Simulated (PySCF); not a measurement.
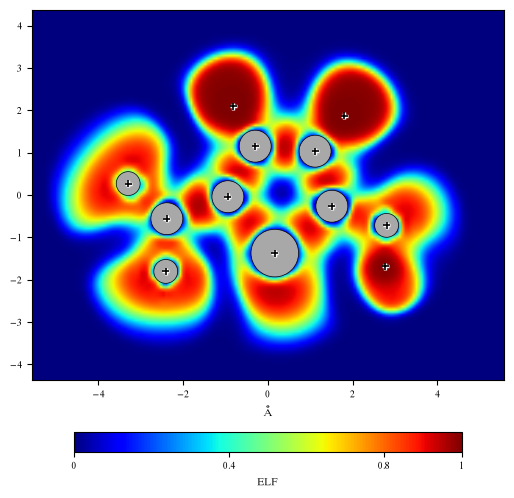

The electron localisation function on a plane through atoms (crosses mark nuclei in the plane; grey discs cover the cores).

Method: PBE0/pcSseg-1, SCF density, gas phase, non-relativistic in PySCF 2.14.0.

Candidates:
A. C5H9O2P (SMILES COC(=O)P1C[C@H]1C)
B. C6H8FPSi (SMILES Cc1cpc([SiH3])cc1F)
C. C5H3O3S (SMILES O=C([O-])c1ccc(O)s1) (charge −1)

Which candidate gave the map?

Candidate C: C5H3O3S on the molecular plane, which holds O, C, S and H. C–O (1.23 Å): the ELF peaks at about 0.85 between the atoms (a polar covalent bond). C–C (1.36 Å): the ELF peaks at about 0.95 between the atoms, as expected for localised, covalent bonding.

Cost: 3 timed runs behind this (PBE0/pcSseg-1 NMR shielding; inputs of 12 to 17 atoms) took 45 to 80 s of wall time each, on one thread of Arm Neoverse N1. The hosts were shared, so the times are rough.
